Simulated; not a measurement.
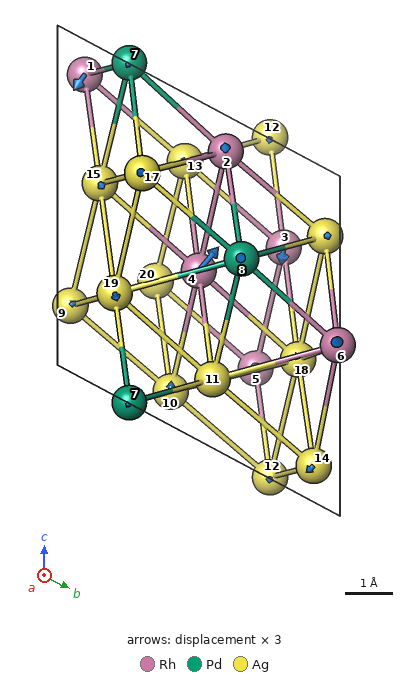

This is a relaxation of a crystal of Ag6PdRh3 (a generated structure, set up in P1) (coarse preliminary run). The starting structure is drawn; blue arrows show the displacements (the part carried along by the change of the cell is left out), 3 times their true length.

A ball-and-stick model of the cell of the calculation (origin shifted), seen along the a axis.

Case: elements placed on the fcc lattice with unlike neighbours.

All numbers below come from an electronic-structure code, DFT PBE, scalar-relativistic, plane waves, PAW. Settings: plane-wave cutoff 420 eV; k-point mesh 2 × 2 × 2; occupations gaussian; smearing width 0.1 eV; mesh shifted by (0.5, 0.5, 0.5); no spin polarisation; cell and atoms relaxed; force threshold 0.04 eV/Å; at most 50 steps.

**Atoms of which element are displaced furthest, and by how much?**

Rhodium: up to 0.24 Å, against 0.09 Å for palladium.

**Describe the change and its energy.**

A Rh atom moves most relative to the cell: 0.24 Å roughly along [1 2 3]. By element the largest moves are Rh 0.24 Å, Pd 0.09 Å, Ag 0.08 Å. The volume changes by −0.3 %, with a 7.547 → 7.512 Å (−0.5 %), b 7.547 → 7.532 Å (−0.2 %), c 7.547 → 7.524 Å (−0.3 %), α 106.6° → 108.4°, β 106.6° → 108.6°, γ 115.4° → 111.4°. Some distances before and after: Rh–Rh 2.827 → 2.570 Å, Rh–Rh 2.852 → 2.626 Å, Rh–Rh 2.885 → 2.660 Å, Ag–Rh 2.817 → 3.020 Å. The space group stays P1 (No. 1). The energy falls by 29.4 meV per atom in 4 accepted moves (5 points after the start). The largest force component goes from 0.86 to 0.023 eV/Å. The pressure goes from −1.00 to 0.04 GPa. At 1 point the geometry stayed and the basis and grid were re-selected for the new cell (energy shift of less than 0.05 meV per atom at most each time). The run took 53 s on 4 threads of Intel(R) Xeon(R) Platinum 8375C CPU @ 2.90GHz (Ice Lake) (shared host), peak memory 1.7 GiB.

Limits of the set-up: the k-point mesh may be coarse for a cell with partly filled bands.
